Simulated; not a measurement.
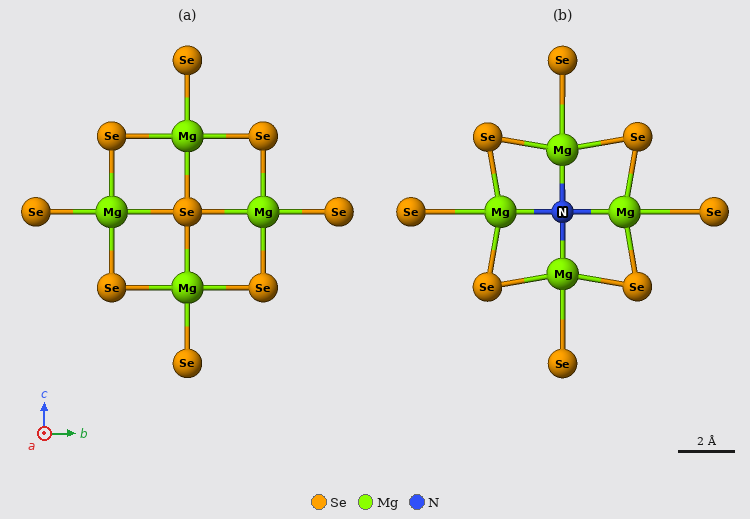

Left: perfect MgSe. Right: the same region with one point defect, after relaxing the atoms in a supercell of 64 sites. A ball-and-stick model of the atoms within 6.0 Å of one point, in a slice 3.4 Å thick across the line of sight, seen along the a axis.

Computed with DFT, PBEsol, PAW, plane waves. (plane-wave cutoff 420 eV; k-point mesh 1 × 1 × 1; mesh shifted by (0.25, 0.25, 0.25); collinear spin) Fermi-Dirac smearing of 0.01 eV. A uniform background neutralises the charged cell. The axes drawn are those of the host's conventional cell.

### What kind of defect was made?

A selenium atom is replaced by nitrogen.

The charge state of the cell is +1.

### How does the lattice respond?

In the host the Se atom has 6 Mg at 2.72 Å; the N atom ends with 6 Mg at 2.23 Å. Of the host's atoms, a magnesium atom moves furthest from its site, by 0.50 Å. The cell's net moment is 2.00 μB.

Limits of the set-up: the cell is charged, on a uniform background, and energies carry no finite-size correction.

The PBEsol relaxation behind this (64 atoms in its input) took 24 s of wall time on one NVIDIA GB300 GPU, with 8 threads of Arm Neoverse V2. The machine was shared, so the time is rough. The program was a development build.
